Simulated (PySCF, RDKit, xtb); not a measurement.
# CH4S2Si: a search for the lowest isomer, part 2 of 4

Task: start from the formula CH4S2Si, draw up candidate structures, narrow them down in stages, and characterise the one that lies lowest at 298.15 K.

xtb, the unnamed code and PySCF; isolated molecules.

## 5. Relaxing the best candidates

3 candidates are relaxed at PBE0-D3(BJ)/def2-SVP (chosen among the lowest in one piece). The first, c766a:

File input.py:

```python
# C[Si](=S)S
from pyscf import gto, dft
from pyscf.geomopt.geometric_solver import kernel as optimise

system = gto.Mole()
system.atom = '''
C     -1.203905    -0.926103     0.815116
S      0.646039    -1.458721     3.816299
S     -2.329364    -3.212730     2.765473
Si    -0.793263    -1.733051     2.468711
H     -1.541710    -1.659877     0.084368
H     -0.334840    -0.411705     0.413601
H     -1.998008    -0.190487     0.937665
H     -1.903395    -3.601226     3.956532
'''
system.charge = 0
system.verbose = 3
system.spin = 0
system.max_memory = 3720
system.basis = 'def2-svp'
system.build()

mf = dft.RKS(system)
mf.xc = 'pbe0'
mf = mf.density_fit(auxbasis='def2-universal-jkfit')
mf.conv_tol = 1e-09
mf.disp = 'd3bj'
mf.grids.level = 3
mf.max_cycle = 100
converged, mol_eq = optimise(mf, maxsteps=120, convergence_set='GAU')
print('converged:', converged)
print(mol_eq.tostring())

mf.reset(mol_eq)
system = mol_eq
mf.kernel()
if not mf.converged:
    mf = mf.newton().run(mf.mo_coeff, mf.mo_occ)
e_tot = mf.e_tot
print(f'total energy: {e_tot:.8f} hartree')
```

The run is started by

```
$ OMP_NUM_THREADS=2 python input.py
```

The program printed:

```text
#|     Arguments passed to driver run_optimizer():      |#
convergence_set           GAU
maxiter                   120
----------------------------------------------------------
Custom engine selected.
Bonds will be generated from interatomic distances less than 1.20 times sum of covalent radii
24 internal coordinates being used (instead of 24 Cartesians)
Internal coordinate system (atoms numbered from 1):
Distance 1-4
Distance 1-5
Distance 1-6
Distance 1-7
Distance 2-4
Distance 3-4
Distance 3-8
Angle 4-1-5
Angle 4-1-6
Angle 4-1-7
Angle 5-1-6
Angle 5-1-7
Angle 6-1-7
Angle 4-3-8
Angle 1-4-3
Angle 2-4-3
Out-of-Plane 4-1-2-3
Dihedral 5-1-4-2
Dihedral 5-1-4-3
Dihedral 6-1-4-2
Dihedral 6-1-4-3
Dihedral 7-1-4-2
Dihedral 7-1-4-3
Dihedral 8-3-4-1
Dihedral 8-3-4-2
Translation-X 1-8
Translation-Y 1-8
Translation-Z 1-8
Rotation-A 1-8
Rotation-B 1-8
Rotation-C 1-8
> ===== Optimization Info: ====
> Job type: Energy minimization
> Maximum number of optimization cycles: 120
> Initial / maximum trust radius (Angstrom): 0.100 / 0.300
> Convergence Criteria:
> Will converge when all 5 criteria are reached:
>  |Delta-E| < 1.00e-06
>  RMS-Grad  < 3.00e-04
>  Max-Grad  < 4.50e-04
>  RMS-Disp  < 1.20e-03
>  Max-Disp  < 1.80e-03
> === End Optimization Info ===

Geometry optimization cycle 1
Cartesian coordinates (Angstrom)
 Atom        New coordinates             dX        dY        dZ
   C  -1.203905  -0.926103   0.815116    0.000000  0.000000  0.000000
   S   0.646039  -1.458721   3.816299   -0.000000  0.000000  0.000000
   S  -2.329364  -3.212730   2.765473    0.000000  0.000000  0.000000
[... 4 lines of this table left out ...]
   H  -1.903395  -3.601226   3.956532    0.000000  0.000000  0.000000

WARN: Mole.unit (angstrom) is changed to Bohr

converged SCF energy = -1125.6407625676
--------------- DFRKS_Scanner gradients ---------------
         x                y                z
0 C    -0.0065039335     0.0038549732    -0.0105282684
1 S     0.0143105324    -0.0001420492     0.0173275340
2 S     0.0003877450    -0.0110811782     0.0170658867
[... 4 lines of this table left out ...]
7 H    -0.0066192835     0.0033953599    -0.0136800901
----------------------------------------------
cycle 1: E = -1125.64076257  dE = -1125.64  norm(grad) = 0.0417242
Step    0 : Gradient = 1.475e-02/2.247e-02 (rms/max) Energy = -1125.6407625676
Hessian Eigenvalues: 2.30000e-02 2.30000e-02 2.78046e-02 ... 3.48961e-01 3.51873e-01 3.56796e-01

Geometry optimization cycle 2
Cartesian coordinates (Angstrom)
 Atom        New coordinates             dX        dY        dZ
   C  -1.188126  -0.929434   0.834389    0.015779 -0.003331  0.019273
   S   0.619218  -1.400180   3.703305   -0.026821  0.058541 -0.112994
   S  -2.364700  -3.228743   2.765302   -0.035336 -0.016013 -0.000171
[... 4 lines of this table left out ...]
   H  -1.883025  -3.604293   3.972185    0.020370 -0.003067  0.015653
converged SCF energy = -1125.64360960725
--------------- DFRKS_Scanner gradients ---------------
         x                y                z
0 C     0.0006389523     0.0010774520     0.0012534813
1 S     0.0028844944     0.0012823811     0.0016371351
2 S    -0.0017691701    -0.0021945567     0.0005803215
[... 4 lines of this table left out ...]
7 H    -0.0002777222    -0.0004571911     0.0005820633
----------------------------------------------
cycle 2: E = -1125.64360961  dE = -0.00284704  norm(grad) = 0.00699444
Step    1 : Displace = 6.227e-02/1.302e-01 (rms/max) Trust = 1.000e-01 (=) Grad = 2.473e-03/4.467e-03 (rms/max) E (change) = -1125.6436096073 (-2.847e-03) Quality = 0.987
Hessian Eigenvalues: 2.29495e-02 2.30016e-02 2.77992e-02 ... 3.48919e-01 3.50147e-01 3.62899e-01

Geometry optimization cycle 3
Cartesian coordinates (Angstrom)
 Atom        New coordinates             dX        dY        dZ
   C  -1.193004  -0.935957   0.834442   -0.004877 -0.006522  0.000053
   S   0.612347  -1.419300   3.722155   -0.006870 -0.019119  0.018851
   S  -2.357883  -3.208527   2.755339    0.006817  0.020216 -0.009963
[... 4 lines of this table left out ...]
   H  -1.868899  -3.586719   3.959001    0.014126  0.017574 -0.013184
converged SCF energy = -1125.64373137389
--------------- DFRKS_Scanner gradients ---------------
         x                y                z
0 C    -0.0002573135    -0.0001524316     0.0008644379
1 S    -0.0003542273    -0.0002829781     0.0000661634
2 S    -0.0002796897     0.0001962338    -0.0009547845
[... 4 lines of this table left out ...]
7 H     0.0004540295    -0.0000036144     0.0006382134
----------------------------------------------
cycle 3: E = -1125.64373137  dE = -0.000121767  norm(grad) = 0.00206918
Step    2 : Displace = 1.769e-02/2.757e-02 (rms/max) Trust = 1.414e-01 (+) Grad = 7.316e-04/1.014e-03 (rms/max) E (change) = -1125.6437313739 (-1.218e-04) Quality = 0.811
Hessian Eigenvalues: 2.25846e-02 2.30163e-02 2.77606e-02 ... 3.49053e-01 3.51371e-01 3.76970e-01

Geometry optimization cycle 4
Cartesian coordinates (Angstrom)
 Atom        New coordinates             dX        dY        dZ
   C  -1.191839  -0.935833   0.833888    0.001165  0.000124 -0.000554
   S   0.614380  -1.415246   3.716198    0.002032  0.004054 -0.005957
   S  -2.360503  -3.210776   2.760862   -0.002620 -0.002249  0.005522
[... 4 lines of this table left out ...]
   H  -1.872567  -3.591106   3.962705   -0.003668 -0.004387  0.003705
converged SCF energy = -1125.64374522449
--------------- DFRKS_Scanner gradients ---------------
         x                y                z
0 C    -0.0000216177     0.0002798597     0.0001046975
1 S    -0.0001586295    -0.0000161444    -0.0000375140
2 S    -0.0000198588    -0.0001113364    -0.0000746155
[... 4 lines of this table left out ...]
7 H     0.0000539482     0.0000460093     0.0000237889
----------------------------------------------
cycle 4: E = -1125.64374522  dE = -1.38506e-05  norm(grad) = 0.000446141
Step    3 : Displace = 5.159e-03/7.689e-03 (rms/max) Trust = 2.000e-01 (+) Grad = 1.577e-04/2.996e-04 (rms/max) E (change) = -1125.6437452245 (-1.385e-05) Quality = 1.134
Hessian Eigenvalues: 1.96069e-02 2.29709e-02 2.76811e-02 ... 3.48760e-01 3.56865e-01 3.91127e-01

Geometry optimization cycle 5
Cartesian coordinates (Angstrom)
 Atom        New coordinates             dX        dY        dZ
   C  -1.191749  -0.936652   0.833798    0.000089 -0.000819 -0.000089
   S   0.616236  -1.415187   3.714023    0.001857  0.000059 -0.002176
   S  -2.362193  -3.209349   2.763172   -0.001690  0.001427  0.002311
[... 4 lines of this table left out ...]
   H  -1.874462  -3.591887   3.964152   -0.001895 -0.000781  0.001447
converged SCF energy = -1125.64374784913
--------------- DFRKS_Scanner gradients ---------------
         x                y                z
0 C     0.0000140121     0.0001615021    -0.0000343324
1 S    -0.0000628107     0.0000554409     0.0000039676
2 S     0.0000683492    -0.0000857328     0.0000587519
[... 4 lines of this table left out ...]
7 H    -0.0000252244     0.0000242645    -0.0000723643
----------------------------------------------
cycle 5: E = -1125.64374785  dE = -2.62463e-06  norm(grad) = 0.000310663
Step    4 : Displace = 2.765e-03/3.909e-03 (rms/max) Trust = 2.828e-01 (+) Grad = 1.098e-04/1.657e-04 (rms/max) E (change) = -1125.6437478491 (-2.625e-06) Quality = 1.535
Hessian Eigenvalues: 5.92587e-03 2.31509e-02 2.79371e-02 ... 3.48946e-01 3.56404e-01 4.57225e-01

Geometry optimization cycle 6
Cartesian coordinates (Angstrom)
 Atom        New coordinates             dX        dY        dZ
   C  -1.191909  -0.938457   0.834004   -0.000159 -0.001805  0.000205
   S   0.620900  -1.417929   3.709831    0.004663 -0.002743 -0.004192
   S  -2.366385  -3.204819   2.767833   -0.004192  0.004530  0.004661
[... 4 lines of this table left out ...]
   H  -1.878479  -3.591459   3.967314   -0.004017  0.000429  0.003162
converged SCF energy = -1125.64375184835
--------------- DFRKS_Scanner gradients ---------------
         x                y                z
0 C     0.0000245926    -0.0001693815    -0.0001791062
1 S     0.0000535025     0.0001383752     0.0000681294
2 S     0.0001550279     0.0000088536     0.0001205674
[... 4 lines of this table left out ...]
7 H    -0.0000906975    -0.0000294892    -0.0001136393
----------------------------------------------
cycle 6: E = -1125.64375185  dE = -3.99922e-06  norm(grad) = 0.000477105
Step    5 : Displace = 6.936e-03/9.627e-03 (rms/max) Trust = 3.000e-01 (+) Grad = 1.687e-04/2.477e-04 (rms/max) E (change) = -1125.6437518483 (-3.999e-06) Quality = 1.355
Hessian Eigenvalues: 2.49967e-03 2.32337e-02 2.81678e-02 ... 3.50700e-01 3.56219e-01 4.70745e-01

Geometry optimization cycle 7
Cartesian coordinates (Angstrom)
 Atom        New coordinates             dX        dY        dZ
   C  -1.192324  -0.940098   0.834747   -0.000415 -0.001641  0.000743
   S   0.627079  -1.424376   3.705154    0.006180 -0.006447 -0.004677
   S  -2.372071  -3.198484   2.773466   -0.005685  0.006335  0.005633
[... 4 lines of this table left out ...]
   H  -1.883125  -3.588924   3.971313   -0.004646  0.002535  0.003999
converged SCF energy = -1125.64375634917
--------------- DFRKS_Scanner gradients ---------------
         x                y                z
0 C     0.0000090078    -0.0004607067    -0.0002645807
1 S     0.0001132913     0.0001792414     0.0001027520
2 S     0.0001796690     0.0000786514     0.0001081367
[... 4 lines of this table left out ...]
7 H    -0.0001135062    -0.0000685247    -0.0001010722
----------------------------------------------
cycle 7: E = -1125.64375635  dE = -4.50083e-06  norm(grad) = 0.000743576
Step    6 : Displace = 9.571e-03/1.338e-02 (rms/max) Trust = 3.000e-01 (=) Grad = 2.629e-04/5.314e-04 (rms/max) E (change) = -1125.6437563492 (-4.501e-06) Quality = 1.574
Hessian Eigenvalues: 8.11956e-04 2.31591e-02 2.82522e-02 ... 3.53199e-01 3.59741e-01 4.37432e-01

Geometry optimization cycle 8
Cartesian coordinates (Angstrom)
 Atom        New coordinates             dX        dY        dZ
   C  -1.193717  -0.943345   0.837655   -0.001393 -0.003247  0.002908
   S   0.644597  -1.447022   3.692664    0.017518 -0.022646 -0.012491
   S  -2.388647  -3.179803   2.789470   -0.016577  0.018680  0.016004
[... 4 lines of this table left out ...]
   H  -1.895319  -3.579290   3.982641   -0.012195  0.009633  0.011328
converged SCF energy = -1125.64376814261
--------------- DFRKS_Scanner gradients ---------------
         x                y                z
0 C     0.0000142126    -0.0009548306    -0.0004017869
1 S     0.0001833361     0.0002189855     0.0001371369
2 S     0.0001704385     0.0001776300     0.0000421363
[... 4 lines of this table left out ...]
7 H    -0.0001287376    -0.0001219078    -0.0000444095
----------------------------------------------
cycle 8: E = -1125.64376814  dE = -1.17934e-05  norm(grad) = 0.00125941
Step    7 : Displace = 2.838e-02/4.019e-02 (rms/max) Trust = 3.000e-01 (=) Grad = 4.453e-04/1.036e-03 (rms/max) E (change) = -1125.6437681426 (-1.179e-05) Quality = 1.456
Hessian Eigenvalues: 3.98121e-04 2.30994e-02 2.83245e-02 ... 3.52749e-01 3.64056e-01 4.23606e-01

Geometry optimization cycle 9
Cartesian coordinates (Angstrom)
 Atom        New coordinates             dX        dY        dZ
   C  -1.196264  -0.946326   0.843154   -0.002547 -0.002981  0.005499
   S   0.670364  -1.486640   3.674387    0.025767 -0.039617 -0.018277
   S  -2.414022  -3.150351   2.814334   -0.025374  0.029453  0.024864
[... 4 lines of this table left out ...]
   H  -1.912055  -3.562461   3.999731   -0.016736  0.016829  0.017090
converged SCF energy = -1125.6437846036
--------------- DFRKS_Scanner gradients ---------------
         x                y                z
0 C     0.0001297119    -0.0012321291    -0.0004840342
1 S     0.0001970720     0.0002038801     0.0001390005
2 S     0.0001006876     0.0002235498    -0.0000436534
[... 4 lines of this table left out ...]
7 H    -0.0001114577    -0.0001326612     0.0000285929
----------------------------------------------
cycle 9: E = -1125.6437846  dE = -1.6461e-05  norm(grad) = 0.00156578
Step    8 : Displace = 4.457e-02/6.346e-02 (rms/max) Trust = 3.000e-01 (=) Grad = 5.536e-04/1.330e-03 (rms/max) E (change) = -1125.6437846036 (-1.646e-05) Quality = 1.416
Hessian Eigenvalues: 2.75086e-04 2.30563e-02 2.81714e-02 ... 3.50316e-01 3.58738e-01 4.24363e-01

Geometry optimization cycle 10
Cartesian coordinates (Angstrom)
 Atom        New coordinates             dX        dY        dZ
   C  -1.199946  -0.947156   0.850445   -0.003682 -0.000830  0.007291
   S   0.696261  -1.534549   3.655199    0.025897 -0.047909 -0.019188
   S  -2.441280  -3.117823   2.842158   -0.027258  0.032528  0.027824
[... 4 lines of this table left out ...]
   H  -1.927107  -3.543444   4.017625   -0.015052  0.019017  0.017894
converged SCF energy = -1125.64380294984
--------------- DFRKS_Scanner gradients ---------------
         x                y                z
0 C     0.0002445017    -0.0009597444    -0.0003933329
1 S     0.0001178393     0.0001158418     0.0001056902
2 S    -0.0000237968     0.0001636618    -0.0001068603
[... 4 lines of this table left out ...]
7 H    -0.0000465663    -0.0000790832     0.0000794413
----------------------------------------------
cycle 10: E = -1125.64380295  dE = -1.83462e-05  norm(grad) = 0.00125552
Step    9 : Displace = 4.919e-02/7.000e-02 (rms/max) Trust = 3.000e-01 (=) Grad = 4.439e-04/1.066e-03 (rms/max) E (change) = -1125.6438029498 (-1.835e-05) Quality = 1.383
Hessian Eigenvalues: 2.65002e-04 2.30668e-02 2.66729e-02 ... 3.48359e-01 3.56861e-01 4.30080e-01

Geometry optimization cycle 11
Cartesian coordinates (Angstrom)
 Atom        New coordinates             dX        dY        dZ
   C  -1.203010  -0.945415   0.855914   -0.003064  0.001741  0.005469
   S   0.709396  -1.565157   3.644267    0.013135 -0.030608 -0.010932
   S  -2.457011  -3.099793   2.859092   -0.015731  0.018030  0.016935
[... 4 lines of this table left out ...]
   H  -1.932477  -3.533846   4.026863   -0.005370  0.009598  0.009238
converged SCF energy = -1125.64381451194
--------------- DFRKS_Scanner gradients ---------------
         x                y                z
0 C     0.0001342079    -0.0003159315    -0.0001509118
1 S     0.0000025212     0.0000118742     0.0000311824
2 S    -0.0000869821     0.0000410535    -0.0000880406
[... 4 lines of this table left out ...]
7 H     0.0000168031    -0.0000105655     0.0000640193
----------------------------------------------
cycle 11: E = -1125.64381451  dE = -1.15621e-05  norm(grad) = 0.000482688
Step   10 : Displace = 2.831e-02/3.994e-02 (rms/max) Trust = 3.000e-01 (=) Grad = 1.707e-04/3.750e-04 (rms/max) E (change) = -1125.6438145119 (-1.156e-05) Quality = 1.297
Hessian Eigenvalues: 2.86295e-04 2.31160e-02 2.36521e-02 ... 3.48092e-01 3.56759e-01 4.26888e-01

Geometry optimization cycle 12
Cartesian coordinates (Angstrom)
 Atom        New coordinates             dX        dY        dZ
   C  -1.203630  -0.944098   0.857159   -0.000620  0.001317  0.001246
   S   0.709892  -1.568749   3.643159    0.000496 -0.003592 -0.001108
   S  -2.458560  -3.099210   2.861108   -0.001549  0.000583  0.002015
[... 4 lines of this table left out ...]
   H  -1.931195  -3.534678   4.026981    0.001283 -0.000831  0.000119
converged SCF energy = -1125.64381622796
--------------- DFRKS_Scanner gradients ---------------
         x                y                z
0 C     0.0000331323    -0.0000184255    -0.0000186435
1 S    -0.0000229743    -0.0000102217    -0.0000153485
2 S    -0.0000418806    -0.0000040640    -0.0000282652
[... 4 lines of this table left out ...]
7 H     0.0000154707     0.0000084522     0.0000212766
----------------------------------------------
cycle 12: E = -1125.64381623  dE = -1.71602e-06  norm(grad) = 0.000110023
Step   11 : Displace = 3.099e-03/4.755e-03 (rms/max) Trust = 3.000e-01 (=) Grad = 3.890e-05/5.069e-05 (rms/max) E (change) = -1125.6438162280 (-1.716e-06) Quality = 1.117
Hessian Eigenvalues: 2.90281e-04 2.23349e-02 2.33025e-02 ... 3.48242e-01 3.56759e-01 4.16882e-01

Geometry optimization cycle 13
Cartesian coordinates (Angstrom)
 Atom        New coordinates             dX        dY        dZ
   C  -1.203517  -0.943943   0.857240    0.000113  0.000155  0.000080
   S   0.709220  -1.567750   3.643674   -0.000671  0.000999  0.000515
   S  -2.457890  -3.100437   2.860603    0.000669 -0.001227 -0.000505
[... 4 lines of this table left out ...]
   H  -1.930489  -3.535940   4.026402    0.000705 -0.001262 -0.000579
converged SCF energy = -1125.6438162828
--------------- DFRKS_Scanner gradients ---------------
         x                y                z
0 C     0.0000135425     0.0000162351    -0.0000003621
1 S    -0.0000085861    -0.0000050907    -0.0000110651
2 S    -0.0000134597    -0.0000027947    -0.0000038293
[... 4 lines of this table left out ...]
7 H     0.0000042537     0.0000079956     0.0000037989
----------------------------------------------
cycle 13: E = -1125.64381628  dE = -5.48393e-08  norm(grad) = 4.28791e-05
Step   12 : Displace = 1.450e-03/2.243e-03 (rms/max) Trust = 3.000e-01 (=) Grad = 1.516e-05/2.325e-05 (rms/max) E (change) = -1125.6438162828 (-5.484e-08) Quality = 0.599
Hessian Eigenvalues: 2.90077e-04 2.14940e-02 2.36074e-02 ... 3.48185e-01 3.57016e-01 4.16170e-01

Geometry optimization cycle 14
Cartesian coordinates (Angstrom)
 Atom        New coordinates             dX        dY        dZ
   C  -1.203328  -0.944061   0.857384    0.000189 -0.000118  0.000144
   S   0.709022  -1.567534   3.643990   -0.000198  0.000216  0.000316
   S  -2.457609  -3.101079   2.860462    0.000281 -0.000642 -0.000141
[... 4 lines of this table left out ...]
   H  -1.930297  -3.536753   4.026221    0.000193 -0.000813 -0.000181
converged SCF energy = -1125.64381629433
--------------- DFRKS_Scanner gradients ---------------
         x                y                z
0 C     0.0000036551     0.0000166483     0.0000028115
1 S     0.0000042635    -0.0000001564    -0.0000040179
2 S     0.0000002474     0.0000021332     0.0000055417
[... 4 lines of this table left out ...]
7 H    -0.0000021972     0.0000056453    -0.0000029928
----------------------------------------------
cycle 14: E = -1125.64381629  dE = -1.15253e-08  norm(grad) = 2.5103e-05
Step   13 : Displace = 4.779e-04/7.452e-04 (rms/max) Trust = 3.000e-01 (=) Grad = 8.875e-06/1.728e-05 (rms/max) E (change) = -1125.6438162943 (-1.153e-08) Quality = 0.446
Hessian Eigenvalues: 2.90077e-04 2.14940e-02 2.36074e-02 ... 3.48185e-01 3.57016e-01 4.16170e-01
Converged! =D

converged: True
C          -1.20332805       -0.94406108        0.85738384
S           0.70902217       -1.56753366        3.64398990
S          -2.45760938       -3.10107864        2.86046227
[... 4 lines of this table left out ...]
H          -1.93029659       -3.53675274        4.02622101
converged SCF energy = -1125.64381629441
total energy: -1125.64381629 hartree
```

Wall time 73 s (2 threads of Arm Neoverse V1, shared host); peak memory 0.89 GiB.

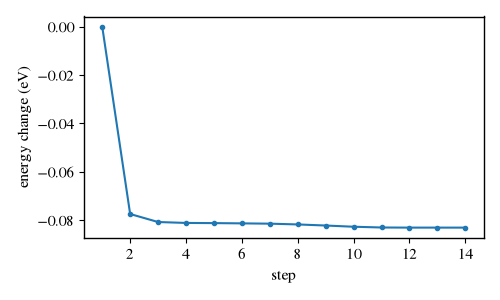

Energy along the run, all evaluated steps.

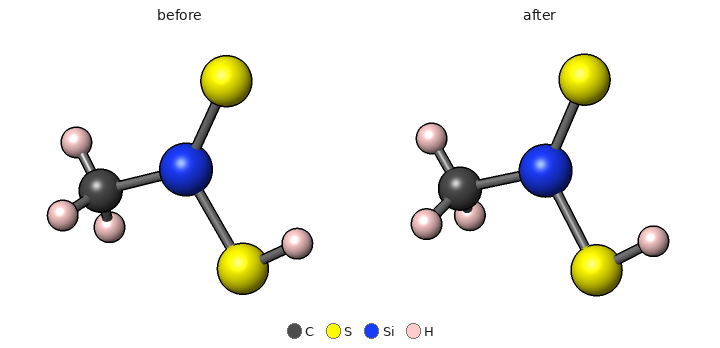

Before and after, at one scale.

After the run. Bond lengths: C1–Si4 1.861 Å, S2–Si4 1.952 Å, S3–Si4 2.120 Å, C1–H5 1.101 Å, C1–H6 1.098 Å, C1–H7 1.101 Å, S3–H8 1.352 Å. Angles: C1–Si4–S2 128.7°, C1–Si4–S3 106.8°, S2–Si4–S3 124.5°, Si4–C1–H5 110.2°, Si4–C1–H6 109.9°, Si4–C1–H7 110.1°, Si4–S3–H8 93.3°, H5–C1–H6 109.4°, H5–C1–H7 107.8°, H6–C1–H7 109.4°.

## 6. Ranking at PBE0-D3(BJ)/def2-SVP

| label | spin | r2SCAN-D4/def2-SVP (kcal/mol) | PBE0-D3(BJ)/def2-SVP, relaxed (kcal/mol) | time |
| --- | --- | --- | --- | --- |
| c766a | singlet | 0.0 | 0.0 | 73 s |
| c724b | singlet | 14.3 | 13.7 | 71 s |
| c132a | singlet | 18.5 | 16.2 | 38 s |

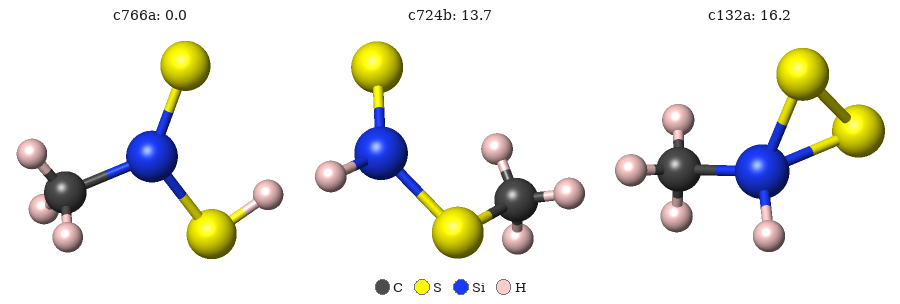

The relaxed structures, with energies at PBE0-D3(BJ)/def2-SVP in kcal/mol.

(Continued in part 3 of 4.)
